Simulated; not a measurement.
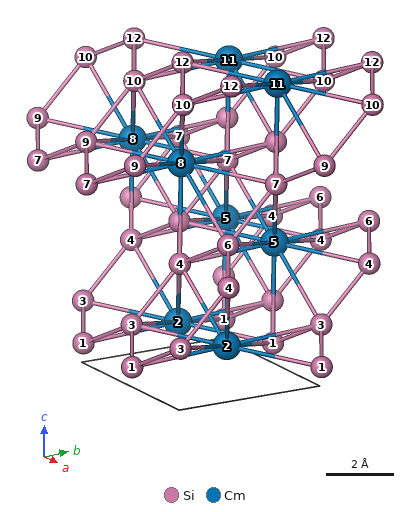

This is the input geometry for a relaxation of a slab of composition CmSi₂ (cut from the P6/mmm phase). Style: ball-and-stick. Shown: the 2 × 1 repeat of the cell, outlined in the plane, without the vacuum, slightly off an axis.

The slab is the (1 0 1) face of CmSi2.

The calculation used DFT PBE, scalar-relativistic, plane waves, PAW.

Input file:
```yaml
crystal:
  lattice:
    - [4.0593010103, 0.0, 0.0]
    - [-2.0296505051, 5.3229986671, 0.0]
    - [0.0, 0.0, 23.7990655468]
  atoms:
    - { symbol: Si, position: [0.4317355211, 0.8634710422, 0.3151384236] }
    - { symbol: Cm, position: [0.7180826253, 0.4361652506, 0.3336245813], spin: 7.07 }
    - { symbol: Si, position: [0.0044297295, 0.008859459, 0.3521107389] }
    - { symbol: Si, position: [0.1498181464, 0.2996362927, 0.4260553694] }
    - { symbol: Cm, position: [0.4361652506, 0.8723305012, 0.4445415271], spin: 7.07 }
    - { symbol: Si, position: [0.7225123548, 0.4450247096, 0.4630276847] }
    - { symbol: Si, position: [0.8679007717, 0.7358015433, 0.5369723153] }
    - { symbol: Cm, position: [0.1542478759, 0.3084957518, 0.5554584729], spin: 7.07 }
    - { symbol: Si, position: [0.4405949801, 0.8811899602, 0.5739446306] }
    - { symbol: Si, position: [0.585983397, 0.1719667939, 0.6478892611] }
    - { symbol: Cm, position: [0.8723305012, 0.7446610024, 0.6663754187], spin: 7.07 }
    - { symbol: Si, position: [0.1586776054, 0.3173552108, 0.6848615764] }
basis:
  ecutwfc: 420
kpoints:
  mp_grid: { grid: [9, 7, 1] }
hamiltonian:
  xc: pbe
scf:
  occupations: { method: gaussian, width: 0.1 }
  lower_state_search: "off"
output:
  forces: true
  eigenvalues: true
  populations: true
  write_density: true
  write_potential: true
  elf: true
  volumetric_format: npy
magnetization:
  spin_polarized: true
relax:
  adjacent_minimum: "off"
  f_tol: 0.02
  max_steps: 60
efield:
  axis: 3
  dipole_correction: true
  ramp_width: 0.04
checkpoint:
  read: start.run
  write: ck
  compress: false
  write_wavefunctions: false
  write_every: 100000
```

Run as
```bash
dft run input.yaml --threads 4 --pin off --max-ram 10240MiB --backend cpu --events-out ev --progress --plain --runs-dir out
```

Question: Where does the relaxation end?

Answer: The largest moves relative to the structure's centre, 0.42 Å, are those of Si3 and Si10. Si3 goes at 38° to the normal (−c side). Largest moves by element: Si 0.42 Å, Cm 0.18 Å. The cell stays as it was. Some distances before and after: Cm8–Si10 3.080 → 3.390 Å, Cm11–Si12 3.080 → 3.290 Å, Cm2–Si6 3.080 → 2.920 Å, Cm11–Si12 (another image) 3.080 → 2.963 Å. Bond angles that change, for instance: Cm2–Si1–Si3 139.5° → 148.9°, Si3–Si1–Cm5 67.6° → 74.6°, Cm2–Si1–Si3 67.6° → 60.8°. Over 6 accepted moves (7 points after the start) the energy falls by 0.274 eV per cell of the calculation. The largest force component goes from 0.54 to 0.0029 eV/Å. 1 step only repeated the SCF at the same geometry. The run may lie on a higher electronic state than the lowest, so the end point isn't shown to be the ground-state structure.

The structure at the end:

```
CELL_PARAMETERS angstrom
4.05930 0.00000 0.00000
-2.02965 5.32300 0.00000
0.00000 0.00000 23.79907
ATOMIC_POSITIONS crystal
Si 0.42887 0.85702 0.31335
Cm 0.73342 0.46581 0.33718
Si 0.02962 0.05829 0.33820
Si 0.14280 0.28510 0.42675
Cm 0.43862 0.87708 0.44478
Si 0.72967 0.45891 0.45987
Si 0.86074 0.72191 0.54013
Cm 0.15179 0.30374 0.55522
Si 0.44761 0.89573 0.57325
Si 0.56080 0.12253 0.66180
Cm 0.85699 0.71502 0.66282
Si 0.16155 0.32381 0.68665
```

After the run, drawn alike:

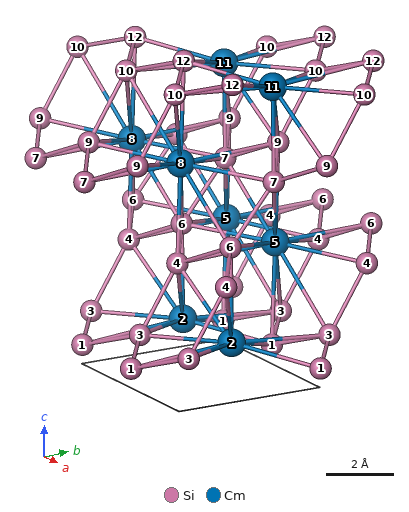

The PBE relaxation behind this (12 atoms in its input) took 6.4 min (wall time) on 4 threads of Intel Xeon 6975P-C (Granite Rapids), with a peak memory of 2.6 GiB. The host was shared, and the program was a development build.
